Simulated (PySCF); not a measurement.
**NMR shielding calculation of C₄H₇FO₂**

The run: NMR shielding calculation of C₄H₇FO₂, SMILES FC1COCOC1. Method and program: GIAO PBE0/pcSseg-1 NMR shielding, non-relativistic, IEF-PCM chloroform (PySCF 2.14.0).

The geometry comes from this level: PBE0-D3(BJ)/def2-SVP. Figures and captions count atoms from 1; the log counts them from 0 in places.

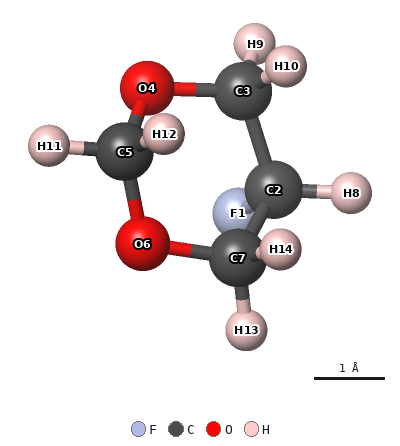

Fig. 1: The structure (ball-and-stick view, seen at a tilt; atoms are numbered from 1 in the order of the input). Bond lengths as drawn: C–C 1.52 Å, C–F 1.38 Å, C–H 1.10 to 1.12 Å and C–O 1.39 to 1.40 Å.

**Results in brief**

- outcome: converged
- total energy: −406.431186 hartree
- HOMO: −7.78 eV
- LUMO: 1.54 eV
- dipole moment: 3.83 D
- isotropic shielding, F: 393.5 ppm
- isotropic shielding, C: 90.4 to 114.6 ppm
- isotropic shielding, O: 284.6 ppm
- isotropic shielding, H: 26.2 to 27.6 ppm
- hardware: 1 CPU thread, shared host
- wall time: 11 s
- peak memory: 0.95 GiB

**Input**
```
{"job": {"xc": "PBE0", "basis": "pcSseg-1", "solvent": "chloroform", "kind": "nmr", "pop": false}, "charge": 0, "multiplicity": 1}
F      1.512474    -0.759059    -1.359698
C      1.154940    -0.257214    -0.130455
C      0.554709     1.126113    -0.303638
O     -0.719628     1.062797    -0.886020
C     -1.569353     0.226066    -0.172650
O     -1.112293    -1.085174    -0.121419
C      0.133725    -1.175578     0.515823
H      2.062531    -0.199833     0.497663
H      1.192123     1.732992    -0.961964
H      0.510510     1.619708     0.690585
H     -2.536224     0.217719    -0.692249
H     -1.700477     0.619192     0.864409
H      0.468409    -2.220241     0.446769
H      0.047877    -0.907958     1.590676
```

The first line tells a small driver script what to run in PySCF; the rest is the geometry in Å.

Run as:
```bash
OMP_NUM_THREADS=1 python <driver script> task.json out
```

**The program's output**
```
coarse grid: 11944 points
cycle   1  E = -406.2531416865  dE =  1.118e+00  |g| = 8.099e-01  |ddm| = 3.201e+00
cycle   2  E = -406.1479666144  dE =  1.052e-01  |g| = 1.144e+00  |ddm| = 1.239e+00
cycle   3  E = -406.3614257493  dE = -2.135e-01  |g| = 6.164e-02  |ddm| = 7.810e-01
cycle   4  E = -406.3620801796  dE = -6.544e-04  |g| = 1.976e-02  |ddm| = 4.805e-02
cycle   5  E = -406.3621559054  dE = -7.573e-05  |g| = 8.519e-03  |ddm| = 1.895e-02
cycle   6  E = -406.3621693565  dE = -1.345e-05  |g| = 1.543e-03  |ddm| = 5.713e-03
cycle   7  E = -406.3621697046  dE = -3.481e-07  |g| = 3.526e-04  |ddm| = 1.185e-03
final grid: 116456 points
cycle   8  E = -406.4311541162  dE = -3.012e-05  |g| = 1.347e-02  |ddm| = 2.425e-02
cycle   9  E = -406.4311229767  dE =  3.114e-05  |g| = 1.916e-02  |ddm| = 1.783e-02
cycle  10  E = -406.4311861337  dE = -6.316e-05  |g| = 9.204e-04  |ddm| = 1.068e-02
cycle  11  E = -406.4311862996  dE = -1.659e-07  |g| = 1.665e-04  |ddm| = 8.413e-04
cycle  12  E = -406.4311863042  dE = -4.610e-09  |g| = 4.627e-05  |ddm| = 1.278e-04
cycle  13  E = -406.4311863045  dE = -2.970e-10  |g| = 2.082e-05  |ddm| = 4.497e-05
```

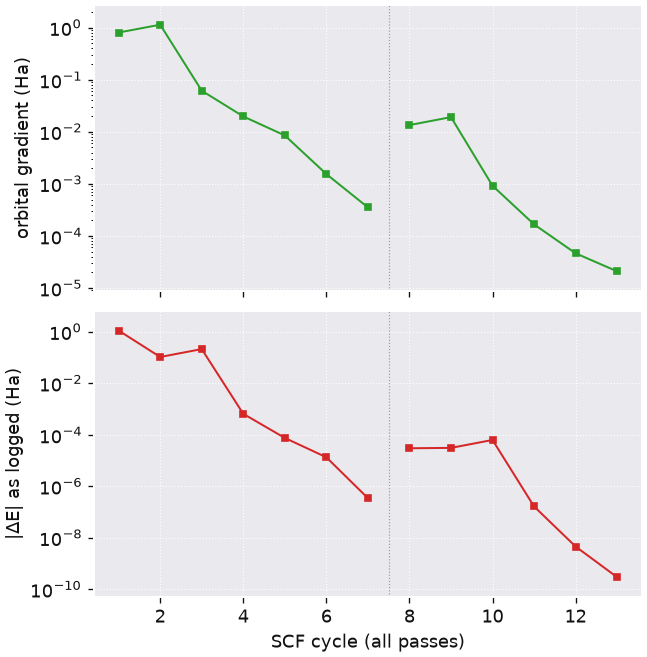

Fig. 2: Convergence of the self-consistent field: orbital gradient and size of the energy change against the SCF cycle. The dotted line marks the change from a coarse to the final integration grid. The first 7 cycles use a coarse grid, the final grid takes over at cycle 8, and the field converges after 13 cycles in all.

```
converged SCF energy = -406.4311863045

GIAO shielding tensors (ppm)
atom      isotropic    diamagn.    paramagn.     s11        s22        s33       span
  0 F      393.500     474.573     -81.072    334.662    419.938    425.901     91.238
  1 C       98.718     245.167    -146.449     66.610     79.602    149.942     83.332
  2 C      114.578     245.457    -130.878     94.411    106.655    142.670     48.259
  3 O      284.576     396.289    -111.714    205.293    311.944    336.490    131.198
  4 C       90.428     242.812    -152.384     69.135     91.322    110.827     41.692
  5 O      284.563     396.290    -111.727    205.257    311.960    336.470    131.213
  6 C      114.599     245.466    -130.867     94.374    106.668    142.754     48.380
  7 H       27.229      29.468      -2.239     23.273     27.293     31.122      7.848
  8 H       27.004      28.105      -1.101     23.249     25.745     32.019      8.769
  9 H       27.563      29.364      -1.802     23.953     26.615     32.120      8.168
 10 H       26.229      27.276      -1.047     22.029     25.385     31.272      9.243
 11 H       26.609      28.834      -2.225     21.795     26.807     31.226      9.431
 12 H       27.002      28.102      -1.100     23.248     25.740     32.018      8.770
 13 H       27.561      29.366      -1.805     23.955     26.611     32.118      8.163
```

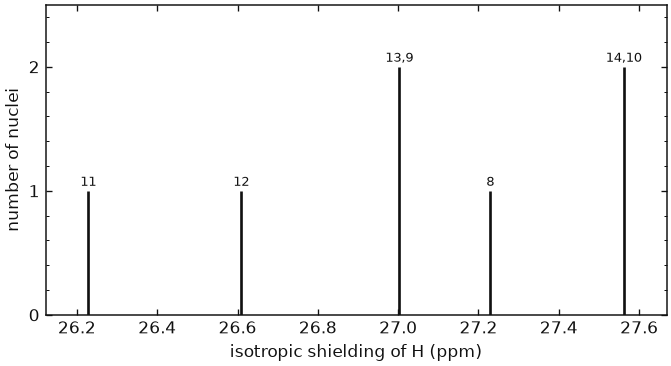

Fig. 3: Isotropic shieldings of the hydrogen nuclei in this fixed geometry, labelled by atom number; shielding grows to the right, so chemical shift grows to the left. The least shielded is H11 (26.2 ppm), the most shielded H10 (27.6 ppm).

Hardware used: one thread of Arm Neoverse V2. The machine was shared with other jobs.
